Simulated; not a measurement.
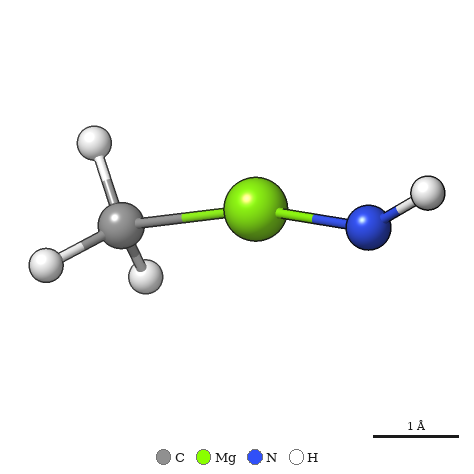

A ball-and-stick model of a molecule.

Charge −1, singlet. The computed structure is the end point of a PBE0-D4/def2-TZVPD optimisation. No frequency run is at hand to confirm it as a minimum.

Which formula does it have?

CH₄MgN⁻, 7 atoms: 1 carbon, 4 hydrogen, 1 magnesium and 1 nitrogen.

Write the SMILES.

[CH3][Mg][NH-]

How many bonds of each kind are drawn?

3 C–H, 1 C–Mg, 1 Mg–N, 1 N–H.

Time and hardware: the PBE0-D4/def2-TZVPD relaxation behind this (7 atoms in its input) took 32 s on 2 threads of Arm Neoverse V1. The host was shared with other jobs. The program was a development build.
